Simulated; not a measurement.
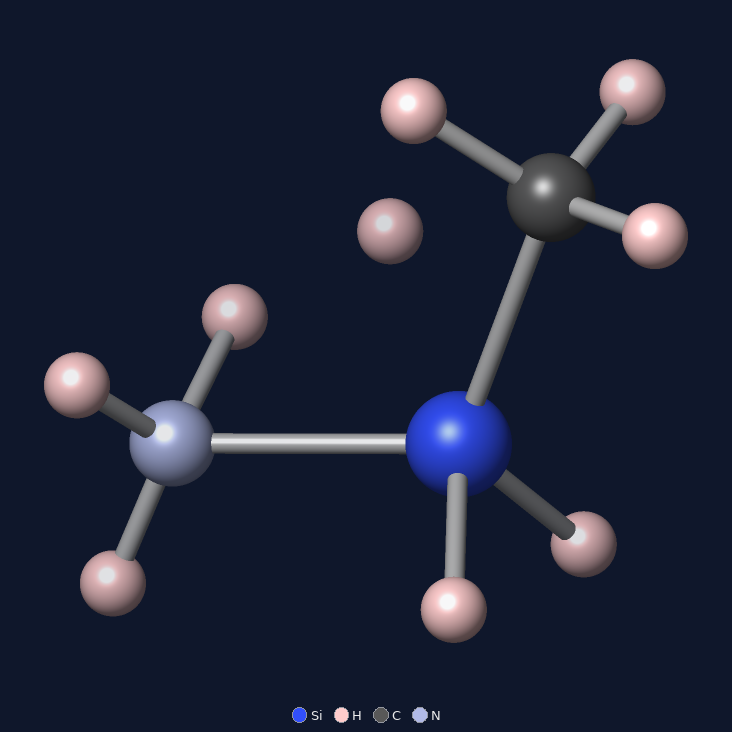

Geometry: start. Method: RKS PBE0-D4/def2-SVP.

Estimate the dipole moment.

Answer. 3.31 D.

The PBE0-D4/def2-SVP run behind this (12 atoms in its input) took 49 s on 4 threads of Arm Neoverse V1. The host was shared, so the time is rough. The program was a development build.
